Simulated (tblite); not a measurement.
**Geometry relaxation, with input and output: CH8Ge2 (part 1 of 2)**

System: CH8Ge2, SMILES [GeH3][CH2][GeH3].
Method: GFN2-xTB geometry optimisation, gas phase (tblite 0.8.0).

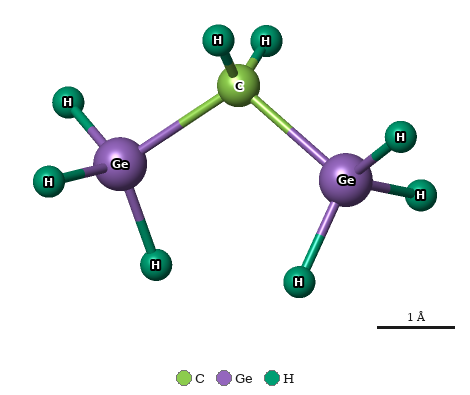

The input geometry (ball-and-stick view, seen at a tilt). Sticks mark near contacts.

Results in brief:

| quantity | value |
| --- | --- |
| outcome | converged |
| total energy | −273.1724 eV |
| hardware | 1 CPU thread, shared host |
| wall time | 0.73 s |
| peak memory | 0.18 GiB |

Input:
```
{"job": {"kind": "relax", "xc": "GFN2-xTB", "basis": "xTB"}, "charge": 0, "multiplicity": 1}
C      0.137263    -1.820087     0.073228
Ge     1.598927    -0.646193     0.598009
Ge    -1.410425    -0.733001    -0.397691
H      0.406791    -2.386647    -0.748316
H     -0.128804    -2.429286     0.878436
H      1.562881    -0.405980     2.065808
H      2.885575    -1.336342     0.202631
H      1.477609     0.656134    -0.153570
H     -1.441791    -0.550247    -1.919379
H     -1.273227     0.624308     0.219154
H     -2.660115    -1.413848     0.058785
```

The first line tells a small driver script what to run in tblite; the rest is the geometry in Å.

Launched with:
```bash
OMP_NUM_THREADS=1 python <driver script> task.json out
```

Log:
```
step      E/eV     max force
  0    -272.94433    2.008
  1    -273.03734    0.505
  2    -273.05197    0.302
  3    -273.06359    0.246
  4    -273.07145    0.305
  5    -273.08872    0.457
  6    -273.10067    0.374
  7    -273.10639    0.201
  8    -273.10824    0.105
  9    -273.10923    0.120
 10    -273.11024    0.105
 11    -273.11126    0.101
 12    -273.11208    0.089
 13    -273.11280    0.089
 14    -273.11350    0.088
 15    -273.11413    0.068
 16    -273.11462    0.068
 17    -273.11508    0.070
 18    -273.11568    0.073
 19    -273.11647    0.094
 20    -273.11727    0.076
 21    -273.11790    0.067
 22    -273.11852    0.070
 23    -273.11946    0.112
 24    -273.12108    0.154
 25    -273.12326    0.145
 26    -273.12479    0.095
 27    -273.12555    0.074
 28    -273.12621    0.074
 29    -273.12694    0.104
 30    -273.12803    0.112
 31    -273.12892    0.073
 32    -273.12937    0.045
 33    -273.12957    0.040
 34    -273.12984    0.057
 35    -273.13042    0.096
 36    -273.13156    0.131
 37    -273.13351    0.135
 38    -273.13572    0.115
 39    -273.13713    0.098
 40    -273.13850    0.105
 41    -273.13862    0.202
 42    -273.14061    0.192
 43    -273.14167    0.118
 44    -273.14444    0.100
 45    -273.14566    0.101
 46    -273.14705    0.120
 47    -273.14875    0.149
 48    -273.15124    0.181
 49    -273.15387    0.184
 50    -273.15696    0.150
 51    -273.15993    0.148
 52    -273.16224    0.137
 53    -273.16376    0.163
 54    -273.16447    0.159
 55    -273.16655    0.089
 56    -273.16770    0.065
 57    -273.16863    0.071
 58    -273.16922    0.088
 59    -273.17001    0.092
 60    -273.17071    0.076
 61    -273.17119    0.045
 62    -273.17133    0.032
 63    -273.17142    0.025
 64    -273.17151    0.029
 65    -273.17165    0.044
 66    -273.17187    0.060
 67    -273.17213    0.060
 68    -273.17231    0.031
 69    -273.17237    0.011
 70    -273.17238    0.010
 71    -273.17240    0.012
 72    -273.17241    0.011
 73    -273.17243    0.008
```

Trajectory as extended XYZ (Å, eV, eV/Å), 26 frames, from step=0 to step=73:
```
11
Properties=species:S:1:pos:R:3:forces:R:3 step=0 energy=-272.94433
C     0.1373   -1.8201    0.0732   -0.2840   1.8800   0.4080
Ge    1.5989   -0.6462    0.5980    0.3610  -0.0170  -0.3540
Ge   -1.4104   -0.7330   -0.3977   -0.1000   0.1970  -0.5990
H     0.4068   -2.3866   -0.7483    0.5470  -1.2730  -1.4530
H    -0.1288   -2.4293    0.8784   -0.2770  -1.1410   1.1270
H     1.5629   -0.4060    2.0658    0.0850   0.1100   0.0650
H     2.8856   -1.3363    0.2026   -0.0330   0.2480   0.1710
H     1.4776    0.6561   -0.1536    0.1740  -0.1210   0.1890
H    -1.4418   -0.5502   -1.9194   -0.1140  -0.0050   0.5060
H    -1.2732    0.6243    0.2192   -0.2160   0.0030  -0.0100
H    -2.6601   -1.4138    0.0588   -0.1430   0.1190  -0.0500
11
Properties=species:S:1:pos:R:3:forces:R:3 step=3 energy=-273.06359
C     0.1281   -1.7981    0.0760   -0.0190  -0.2450  -0.0150
Ge    1.6183   -0.6430    0.5879   -0.0940  -0.0960   0.0230
Ge   -1.4227   -0.7202   -0.4211   -0.0030  -0.0580   0.1510
H     0.4190   -2.4189   -0.7743   -0.0300  -0.0540   0.1370
H    -0.1317   -2.4623    0.9038    0.0800  -0.0160  -0.1320
H     1.5697   -0.3992    2.0643    0.1060   0.0810  -0.0820
H     2.8893   -1.3233    0.2117    0.2040   0.0900   0.0670
H     1.4901    0.6522   -0.1435    0.1680   0.0580   0.0580
H    -1.4498   -0.5487   -1.8986   -0.1190   0.0720  -0.0840
H    -1.2887    0.6246    0.2172   -0.2010   0.0310  -0.0320
H    -2.6670   -1.4043    0.0535   -0.0920   0.1370  -0.0910
11
Properties=species:S:1:pos:R:3:forces:R:3 step=6 energy=-273.10067
C     0.1180   -1.8333    0.0708    0.1230   0.2090   0.0790
Ge    1.6249   -0.6573    0.5801   -0.1610  -0.1420  -0.0140
Ge   -1.4362   -0.7174   -0.4202    0.2340  -0.2310   0.1780
H     0.4222   -2.4584   -0.7668   -0.0780  -0.0070  -0.0250
H    -0.1184   -2.4989    0.9021   -0.0220   0.0590  -0.0660
H     1.5986   -0.3755    2.0475    0.0340   0.0100   0.0090
H     2.9331   -1.2902    0.2361    0.0970   0.0100   0.0280
H     1.5381    0.6583   -0.1206    0.0610   0.0190  -0.0320
H    -1.4827   -0.5327   -1.8911   -0.0520   0.0510  -0.1690
H    -1.3465    0.6317    0.2093   -0.0580   0.0310   0.0200
H    -2.6963   -1.3675    0.0301   -0.1780  -0.0090  -0.0090
11
Properties=species:S:1:pos:R:3:forces:R:3 step=9 energy=-273.10923
C     0.1248   -1.8328    0.0728    0.0400  -0.0030  -0.0040
Ge    1.6225   -0.6654    0.5782    0.1060   0.0510   0.0190
Ge   -1.4290   -0.7284   -0.4130   -0.0600   0.0040  -0.0400
H     0.4163   -2.4649   -0.7656   -0.0470   0.0370  -0.0230
H    -0.1171   -2.5019    0.8979   -0.0130   0.0430   0.0130
H     1.6067   -0.3704    2.0443    0.0020  -0.0170   0.0070
H     2.9472   -1.2821    0.2441    0.0070  -0.0010   0.0290
H     1.5526    0.6586   -0.1179    0.0250  -0.0450  -0.0260
H    -1.4929   -0.5266   -1.8964   -0.0070  -0.0030   0.0420
H    -1.3628    0.6330    0.2088   -0.0180  -0.0560   0.0050
H    -2.7137   -1.3603    0.0239   -0.0350  -0.0100  -0.0220
11
Properties=species:S:1:pos:R:3:forces:R:3 step=12 energy=-273.11208
C     0.1337   -1.8280    0.0741   -0.0850   0.0020  -0.0260
Ge    1.6353   -0.6628    0.5803   -0.0180  -0.0190   0.0090
Ge   -1.4330   -0.7351   -0.4139   -0.0590   0.0230   0.0180
H     0.4064   -2.4612   -0.7700    0.0170   0.0300   0.0090
H    -0.1187   -2.4948    0.8983    0.0350   0.0350   0.0090
H     1.6102   -0.3714    2.0452    0.0050  -0.0030   0.0200
H     2.9555   -1.2802    0.2518    0.0610  -0.0340   0.0120
H     1.5627    0.6521   -0.1224    0.0280   0.0180  -0.0410
H    -1.4981   -0.5244   -1.8940   -0.0020  -0.0090   0.0070
H    -1.3721    0.6246    0.2101   -0.0190  -0.0290   0.0140
H    -2.7273   -1.3601    0.0177    0.0370  -0.0140  -0.0320
11
Properties=species:S:1:pos:R:3:forces:R:3 step=15 energy=-273.11413
C     0.1294   -1.8231    0.0717   -0.0070   0.0560   0.0100
Ge    1.6435   -0.6642    0.5815   -0.0440  -0.0300  -0.0420
Ge   -1.4436   -0.7371   -0.4133    0.0400   0.0000  -0.0020
H     0.4010   -2.4557   -0.7725    0.0180   0.0100   0.0070
H    -0.1148   -2.4862    0.9005    0.0140   0.0020   0.0060
H     1.6147   -0.3717    2.0480    0.0010   0.0010  -0.0090
H     2.9712   -1.2821    0.2612   -0.0190  -0.0220   0.0200
H     1.5771    0.6490   -0.1309    0.0320  -0.0050  -0.0090
H    -1.5038   -0.5234   -1.8908   -0.0020  -0.0020  -0.0250
H    -1.3848    0.6153    0.2138   -0.0200   0.0460   0.0440
H    -2.7354   -1.3618    0.0078   -0.0150  -0.0560  -0.0010
11
Properties=species:S:1:pos:R:3:forces:R:3 step=18 energy=-273.11568
C     0.1253   -1.8128    0.0711    0.0470  -0.0480   0.0090
Ge    1.6438   -0.6668    0.5782    0.0510   0.0500   0.0150
Ge   -1.4478   -0.7362   -0.4130   -0.0340   0.0390  -0.0050
H     0.4000   -2.4459   -0.7723   -0.0020  -0.0020   0.0090
H    -0.1102   -2.4759    0.9026   -0.0110  -0.0100  -0.0050
H     1.6157   -0.3737    2.0486   -0.0040   0.0060  -0.0630
H     2.9754   -1.2904    0.2692   -0.0690  -0.0140   0.0160
H     1.5890    0.6455   -0.1404    0.0350  -0.0190   0.0120
H    -1.5053   -0.5244   -1.8924    0.0000   0.0110   0.0010
H    -1.3929    0.6142    0.2239   -0.0360   0.0160   0.0160
H    -2.7384   -1.3748    0.0017    0.0230  -0.0280  -0.0070
11
Properties=species:S:1:pos:R:3:forces:R:3 step=21 energy=-273.11790
C     0.1257   -1.8029    0.0719   -0.0010  -0.0140  -0.0060
Ge    1.6512   -0.6660    0.5734    0.0060   0.0210   0.0230
Ge   -1.4578   -0.7307   -0.4123    0.0060  -0.0170   0.0330
H     0.3983   -2.4361   -0.7714   -0.0130  -0.0170  -0.0100
H    -0.1041   -2.4658    0.9055   -0.0250  -0.0040  -0.0130
H     1.6196   -0.3726    2.0385   -0.0140   0.0420   0.0080
H     2.9756   -1.3033    0.2872   -0.0100  -0.0520  -0.0200
H     1.6199    0.6382   -0.1517    0.0230   0.0360  -0.0140
H    -1.5113   -0.5217   -1.8944    0.0060   0.0350   0.0370
H    -1.4190    0.6164    0.2421   -0.0430  -0.0410  -0.0290
H    -2.7434   -1.3970   -0.0117    0.0650   0.0100  -0.0090
11
Properties=species:S:1:pos:R:3:forces:R:3 step=24 energy=-273.12108
C     0.1275   -1.7935    0.0717   -0.0200   0.0830  -0.0040
Ge    1.6634   -0.6603    0.5702   -0.0760  -0.0700  -0.0770
Ge   -1.4680   -0.7276   -0.4057    0.1330  -0.0660  -0.0390
H     0.3925   -2.4288   -0.7725   -0.0050   0.0000  -0.0100
H    -0.1022   -2.4552    0.9064   -0.0080   0.0050  -0.0040
H     1.6220   -0.3585    2.0268   -0.0190   0.0760   0.1040
H     2.9732   -1.3323    0.3076    0.0230  -0.0510  -0.0300
H     1.6693    0.6365   -0.1688    0.0060   0.0180  -0.0130
H    -1.5188   -0.5079   -1.8866    0.0180   0.0470   0.0410
H    -1.4675    0.6106    0.2597   -0.0190  -0.0060  -0.0030
H    -2.7368   -1.4242   -0.0318   -0.0330  -0.0350   0.0350
11
Properties=species:S:1:pos:R:3:forces:R:3 step=27 energy=-273.12555
C     0.1295   -1.7685    0.0707   -0.0080  -0.0020  -0.0090
Ge    1.6769   -0.6541    0.5606    0.0020  -0.0400   0.0070
Ge   -1.4733   -0.7276   -0.3978   -0.0230  -0.0070  -0.0350
H     0.3822   -2.4085   -0.7748    0.0160   0.0080   0.0030
H    -0.1013   -2.4294    0.9066    0.0280   0.0080   0.0050
H     1.6186   -0.3289    2.0188   -0.0040   0.0680  -0.0050
H     2.9620   -1.3934    0.3337   -0.0070   0.0130  -0.0160
H     1.7451    0.6333   -0.2023   -0.0110  -0.0690   0.0240
H    -1.5226   -0.4806   -1.8706    0.0280   0.0610  -0.0200
H    -1.5420    0.5974    0.2900    0.0120  -0.0190   0.0100
H    -2.7204   -1.4807   -0.0578   -0.0340  -0.0220   0.0360
11
Properties=species:S:1:pos:R:3:forces:R:3 step=30 energy=-273.12803
C     0.1284   -1.7617    0.0688   -0.0010  -0.0500   0.0030
Ge    1.6794   -0.6602    0.5605    0.0250   0.0460   0.0880
Ge   -1.4774   -0.7311   -0.4016   -0.1000   0.0200   0.0450
H     0.3822   -2.4021   -0.7756    0.0190  -0.0110  -0.0040
H    -0.0968   -2.4210    0.9071   -0.0030  -0.0150   0.0000
H     1.6161   -0.3060    2.0173    0.0080   0.0110  -0.0810
H     2.9586   -1.4088    0.3358   -0.0020   0.0030   0.0090
H     1.7618    0.6201   -0.2073   -0.0090  -0.0260  -0.0160
H    -1.5173   -0.4599   -1.8695    0.0090   0.0320  -0.0310
H    -1.5587    0.5885    0.2987    0.0140  -0.0350   0.0080
H    -2.7217   -1.4990   -0.0570    0.0400   0.0260  -0.0210
11
Properties=species:S:1:pos:R:3:forces:R:3 step=33 energy=-273.12957
C     0.1278   -1.7528    0.0676   -0.0030   0.0050   0.0090
Ge    1.6890   -0.6603    0.5615   -0.0140  -0.0020  -0.0270
Ge   -1.4911   -0.7312   -0.3992    0.0280  -0.0040   0.0030
H     0.3808   -2.3945   -0.7770    0.0090   0.0060   0.0100
H    -0.0921   -2.4111    0.9084   -0.0170  -0.0190  -0.0080
H     1.6174   -0.2791    2.0052    0.0090   0.0110   0.0020
H     2.9563   -1.4349    0.3517   -0.0120   0.0130   0.0280
H     1.8029    0.6064   -0.2223   -0.0160  -0.0120  -0.0340
H    -1.5181   -0.4338   -1.8655   -0.0040   0.0080   0.0190
H    -1.5988    0.5762    0.3173    0.0190  -0.0200   0.0270
H    -2.7193   -1.5261   -0.0705    0.0020   0.0130  -0.0290
```

Hardware: one thread of Arm Neoverse V2. The machine was shared with other jobs.
